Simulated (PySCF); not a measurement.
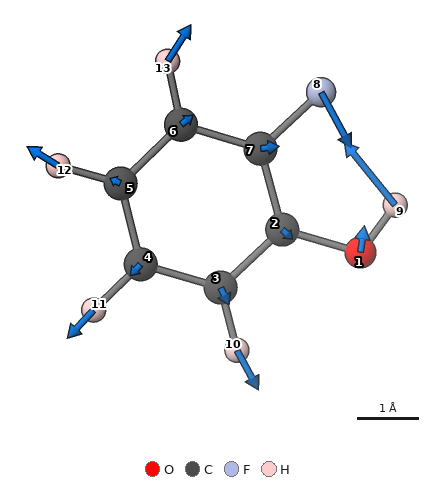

This is a relaxation of C6H5FO. The starting structure is drawn; blue arrows show the displacements, 30 times their true length. The two geometries are superimposed by the best rigid fit.

The picture is a ball-and-stick view, seen face on.

The start comes from GFN2-xTB.

Computed with PBE0-D3(BJ)/def2-SVP geometry optimisation, gas phase (PySCF 2.14.0, density-fitted response routines). 

> What did the optimiser do to the structure, and how much energy did it gain?

The atom that moves furthest after the best rigid fit is H9 (0.045 Å). By element the largest moves are H 0.045 Å, F 0.035 Å, O 0.016 Å, C 0.011 Å. Some distances before and after: C7–F8 1.363 → 1.346 Å, C3–H10 1.078 → 1.092 Å, C3–C4 1.383 → 1.394 Å, C5–C6 1.385 → 1.396 Å. After 4 geometry steps the energy has fallen by 0.037 eV. Largest force component: 0.84 eV/Å at the start, 0.012 eV/Å at the end. The run took about 40 core-seconds on a shared host.
